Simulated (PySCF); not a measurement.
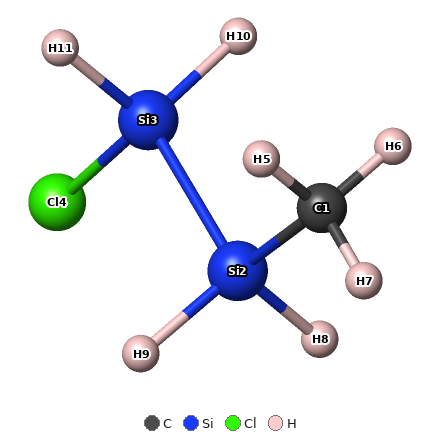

CH₇ClSi₂, SMILES C[SiH2][SiH2]Cl. Vertical core-electron binding energies by ΔSCF (SCAN, def2-TZVP on the ionised atom, pcseg-1 elsewhere, spin-free X2C; PySCF 2.14.0, at a PBE0-D3(BJ)/def2-SVP geometry (no frequency check)), gas phase, against the vacuum level. One atom of each kind was ionised; within a panel, areas follow the number of like atoms and 2j + 1 (2p levels are split by first-order spin-orbit coupling, an approximation), Gaussians of 1.0 eV full width. Only the regions named are shown. Lines closer than the width merge in the curve. The order of lines from different atoms under 0.3 eV apart is within the error of the method.

> Predict the Si 2p photoelectron lines.

```csv
level,atoms,binding energy (eV)
Si 2p1/2,Si3,108.3
Si 2p3/2,Si3,107.6
Si 2p1/2,Si2,107.4
Si 2p3/2,Si2,106.8
```

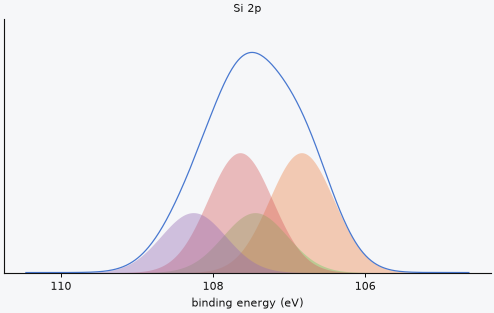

Note: one conformer of a flexible molecule.

Run time: the PySCF run behind this (11 atoms in its input) took 24 s (wall time) on one thread of Arm Neoverse V1, with a peak memory of 0.46 GiB. The host was shared, so the time is rough.
